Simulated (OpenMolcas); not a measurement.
# NH (imidogen), step by step

We compute a series of 9 runs (ROHF/3-21G, CASSCF(6,5)/3-21G, CASPT2(6,5)/3-21G, CASPT2[IPEA 0](6,5)/3-21G, SC-NEVPT2(6,5)/3-21G, PC-NEVPT2(6,5)/3-21G, MC-PDFT[tPBE](6,5)/3-21G, MRCI(6,5)/3-21G, and more) of NH (imidogen). 

The results are computed with OpenMolcas 26.06.

## Step 1: The structure to begin with

NH has 2 atoms, charge 0, and is taken as a triplet. As SMILES, `[NH]`. The N1–H2 distance was set to 1.554 Å, away from the relaxed value.

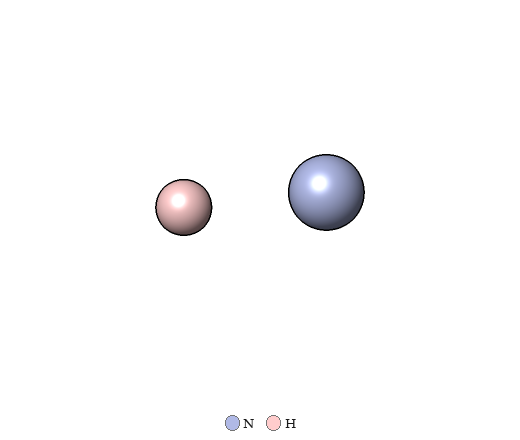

The structure, seen from a chosen angle (nitrogen light blue, hydrogen pink).

## Step 2: A single-point energy at ROHF/3-21G (run 1)

step1.input

```
&GATEWAY
  BasLib = $CurrDir
  Coord
  2
  bohr
  N      0.00000000     0.00000000    -0.97904821
  H      0.00000000     0.00000000     1.95815311
  Basis = 3-21G
  Group = NoSym

&SEWARD

&SCF
  UHF
  Spin = 3
  PrOrbitals = 1 1

&RASSCF
  FileOrb = $Project.UnaOrb
  Spin = 3
  Nactel = 2 0 0
  Inactive = 3
  Ras2 = 2
  OutOrbitals = Canonical
  OrbListing = Nothing
```

The basis set 3-21G is read from a file made from the Basis Set Exchange's data (not shown).

Started as:

```console
$ export MOLCAS_MEM=1860
$ pymolcas step1.input > step1.log
```

What it wrote:

```text
--- Start Module: gateway ---
[...]
--- Stop Module: gateway /rc=_RC_ALL_IS_WELL_ ---
[...]
      Basis functions           11
[...]
--- Start Module: scf ---
[...]
       Convergence after  18 Iterations
[...]
::    Total SCF energy                                -54.6130489983
[...]
      Total spin, S                                     1.1630309736
[...]
--- Stop Module: scf /rc=_RC_ALL_IS_WELL_ ---
--- Start Module: rasscf ---
[...]
      Number of active orbitals                  2
[...]
      Spin quantum number                      1.0
[...]
      Active orbitals                            2
[...]
      Number of CSFs                             1
[...]
      Number of root(s) required                 1
[...]
      Convergence after  8 iterations
[...]
      printout of CI-coefficients larger than  0.05 for root  1
      energy=     -54.581809
      conf/sym  11     Coeff  Weight
             1  uu   1.00000 1.00000
      Natural orbitals and occupation numbers for root  1
      sym 1:   1.000000   1.000000
      ************************************************************************************************************************
      *                                                    Final results                                                     *
[...]
::    RASSCF root number  1 Total energy:    -54.58180890
[...]
      Total electronic charge=    8.000000
      Total            charge=   -0.000000
[...]
      Dipole Moment (debye):
      Origin of the operator (angstrom)=    0.0000    0.0000   -0.4137
                   X=  9.9010E-16               Y= -1.5762E-15               Z=  9.2098E-01           Total=  9.2098E-01
      Quadrupole Moment (debye*angstrom):
[...]
--- Stop Module: rasscf /rc=_RC_ALL_IS_WELL_ ---
[...]
```

Run time: 2.5 s. Hardware: 1 thread of Arm Neoverse V1, shared host; peak memory 0.37 GiB.

## Step 3: A single-point energy at CASSCF(6,5)/3-21G (run 2)

step2.input

```
&GATEWAY
 BasLib = $CurrDir
 Coord
 2
 bohr
 N      0.00000000     0.00000000    -0.97904821
 H      0.00000000     0.00000000     1.95815311
 Basis = 3-21G
 Group = NoSym

&SEWARD

&RASSCF
 FileOrb = $CurrDir/step1.RasOrb
 Spin = 3
 Nactel = 6 0 0
 Inactive = 1
 Ras2 = 5
 OrbListing = Nothing
```

The basis set 3-21G is read from a file made from the Basis Set Exchange's data (not shown).

Started as:

```console
$ export MOLCAS_MEM=1860
$ pymolcas step2.input > step2.log
```

What it wrote:

```text
--- Start Module: gateway ---
[...]
--- Stop Module: gateway /rc=_RC_ALL_IS_WELL_ ---
--- Start Module: seward ---
[...]
      Basis functions           11
--- Stop Module: seward /rc=_RC_ALL_IS_WELL_ ---
--- Start Module: rasscf ---
[...]
      Number of active orbitals                  5
[...]
      Spin quantum number                      1.0
[...]
      Active orbitals                            5
[...]
      Number of CSFs                            45
[...]
      Number of root(s) required                 1
[...]
      Convergence after  8 iterations
[...]
      printout of CI-coefficients larger than  0.05 for root  1
      energy=     -54.643034
      conf/sym  11111     Coeff  Weight
             1  22uu0  -0.94376 0.89068
             8  2uduu   0.13702 0.01878
            14  2uudu  -0.07911 0.00626
            15  2uuud  -0.11173 0.01248
            30  20uu2   0.26549 0.07048
      Natural orbitals and occupation numbers for root  1
      sym 1:   1.998024   1.821375   1.000000   1.000000   0.180601
      ************************************************************************************************************************
      *                                                    Final results                                                     *
[...]
::    RASSCF root number  1 Total energy:    -54.64303392
[...]
      Total electronic charge=    8.000000
      Total            charge=   -0.000000
[...]
      Dipole Moment (debye):
      Origin of the operator (angstrom)=    0.0000    0.0000   -0.4137
                   X= -2.8281E-15               Y= -4.2390E-15               Z=  6.2153E-01           Total=  6.2153E-01
      Quadrupole Moment (debye*angstrom):
[...]
--- Stop Module: rasscf /rc=_RC_ALL_IS_WELL_ ---
[...]
```

Wall time 1.7 s (1 thread of Arm Neoverse V1, shared host); peak memory 0.37 GiB.

Runs 3 to 8 aren't shown in full; the table further down has their settings and results.

## Step 4: A single-point energy at MRACPF(6,5)/3-21G (run 9)

step9.input

```
* HN MR-ACPF

&gateway
  baslib = $CurrDir
  coord
  2
  bohr
  N      0.00000000     0.00000000    -0.97904821
  H      0.00000000     0.00000000     1.95815311
  basis = 3-21G
  group = NoSym

&seward

&rasscf
  fileorb = $CurrDir/step2.RasOrb
  spin = 3
  nactel = 6 0 0
  inactive = 1
  ras2 = 5
  orblisting = Nothing

&motra
  lumorb
  frozen = 1

&guga
  electrons = 6
  spin = 3
  inactive = 0
  active = 5
  ciall = 1

&mrci
  acpf
```

The basis set 3-21G is read from a file made from the Basis Set Exchange's data (not shown).

Started as:

```console
$ export MOLCAS_MEM=1860
$ pymolcas step9.input > step9.log
```

What it wrote:

```text
--- Start Module: gateway ---
[...]
--- Stop Module: gateway /rc=_RC_ALL_IS_WELL_ ---
[...]
      Basis functions           11
[...]
      Number of active orbitals                  5
[...]
      Spin quantum number                      1.0
[...]
      Active orbitals                            5
[...]
      Number of CSFs                            45
[...]
      Number of root(s) required                 1
[...]
      Convergence after  4 iterations
[...]
      printout of CI-coefficients larger than  0.05 for root  1
      energy=     -54.643034
      conf/sym  11111     Coeff  Weight
             1  22uu0  -0.94376 0.89068
             8  2uduu   0.13702 0.01878
            14  2uudu  -0.07911 0.00626
            15  2uuud  -0.11173 0.01248
            30  20uu2   0.26549 0.07048
      Natural orbitals and occupation numbers for root  1
      sym 1:   1.998024   1.821375   1.000000   1.000000   0.180601
      ************************************************************************************************************************
      *                                                    Final results                                                     *
[...]
::    RASSCF root number  1 Total energy:    -54.64303392
[...]
      Dipole Moment (debye):
      Origin of the operator (angstrom)=    0.0000    0.0000   -0.4137
                   X=  1.5601E-15               Y=  6.4032E-16               Z=  6.2153E-01           Total=  6.2153E-01
      Quadrupole Moment (debye*angstrom):
[...]
      *** WARNING: Default frozen orbitals is overwritten by user input.
      *** Default values:   1
[...]
--- Start Module: guga ---
[...]
--- Stop Module: guga /rc=_RC_ALL_IS_WELL_ ---
--- Start Module: mrci ---
[...]
       USE THE DEFAULT ACPF G-VALUE GFAC=  0.33333333333333331
[...]
    MR ACPF CALCULATION.
[...]
            REFERENCE CI ENERGY:   -54.64303392
[...]
        ACPF CORRELATION ENERGY:    -0.03883847
                    ACPF ENERGY:   -54.68187238
[...]
      Total electronic charge=    8.000000
      Total            charge=   -0.000000
[...]
  ACPF State   1     Total energy:    -54.68187238
[...]
--- Stop Module: mrci /rc=_RC_ALL_IS_WELL_ ---
[...]
```

Wall time 1.8 s (1 thread of Arm Neoverse V1, shared host); peak memory 0.37 GiB.

## Step 5: The series

| run | level | active rule | inactive | energy (Eh) | dipole moment (D) of the reference | wall time |
| --- | --- | --- | --- | --- | --- | --- |
| 1 | ROHF/3-21G | – | – | -54.581809 | 0.92 | 2.5 s |
| 2 | CASSCF(6,5)/3-21G | full valence | 1 | -54.643034 | 0.62 | 1.7 s |
| 3 | CASPT2(6,5)/3-21G | full valence | 1 | -54.677255 | 0.62 | 1.7 s |
| 4 | CASPT2[IPEA 0](6,5)/3-21G | full valence | 1 | -54.678625 | 0.62 | 1.7 s |
| 5 | SC-NEVPT2(6,5)/3-21G | full valence | 1 | -54.673102 | 0.62 | 1.7 s |
| 6 | PC-NEVPT2(6,5)/3-21G | full valence | 1 | -54.673405 | 0.62 | 1.7 s |
| 7 | MC-PDFT[tPBE](6,5)/3-21G | full valence | 1 | -54.783040 | 0.62 | 1.9 s |
| 8 | MRCI(6,5)/3-21G | full valence | 1 | -54.681559 | 0.62 | 1.9 s |
| 9 | MRACPF(6,5)/3-21G | full valence | 1 | -54.681872 | 0.62 | 1.8 s |

## Step 6: Outcome

| quantity | value |
| --- | --- |
| run 9, MRACPF(6,5)/3-21G: total energy | -54.68187 Eh |
| run 9, MRACPF(6,5)/3-21G: dipole moment (CASSCF density) | 0.62 D |

**Reading.** Below the ROHF energy at the same shape and in the same basis (3-21G): CASSCF(6,5) -61.2 mEh; CASPT2(6,5) -95.4 mEh; CASPT2[IPEA 0](6,5) -96.8 mEh; SC-NEVPT2(6,5) -91.3 mEh; PC-NEVPT2(6,5) -91.6 mEh; MRCI(6,5) -99.8 mEh. Active-space methods hold only the correlation inside their space unless a perturbation or CI step follows. All runs together took 17 s, the longest 2.5 s.
